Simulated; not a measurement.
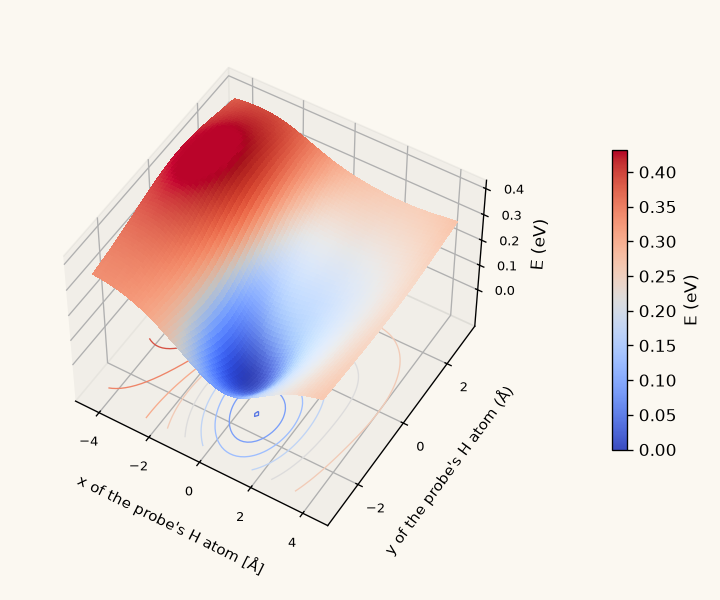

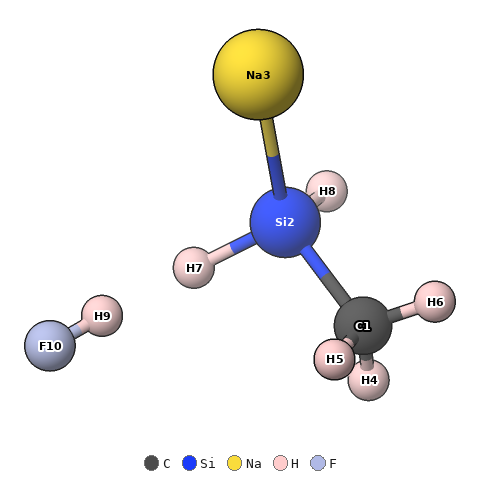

Energy landscape of CH₅NaSi (SMILES C[SiH2][Na]) with the probe HF. 
- The probe is moved over a plane parallel to the molecule's main plane, 2.87 Å above it.
- First axis: x of the probe's H atom. Second axis: y of the probe's H atom.
- Nothing is relaxed (molecule and probe rigid, the probe upright with H nearest the plane).
- Grid: 19 × 13 points.
- Points are written as (first, second).
- All energies are given in eV relative to the lowest grid point.
- The calculation used RKS PBE0-D4/def2-SVPD.

Drawn: a relief with its contours projected below, any walls above the top of the colour scale cut off. Between grid points the surface is interpolated. The second picture is the structure at the lowest point.

Question: What does the map say about the system?

Answer: The lowest grid point is at (0.48 Å, −1.44 Å). It is the only kind of minimum in the scanned range. The highest grid point, (−3.36 Å, 0.48 Å), lies 0.452 eV above the lowest. Fitted over the points near the minimum, the curvatures are about 0.14 and 0.19 eV/Å² along the soft and the stiff direction.

The whole map (247 points run) took 27 min on 1 thread of Arm Neoverse V2, with other jobs on the host.
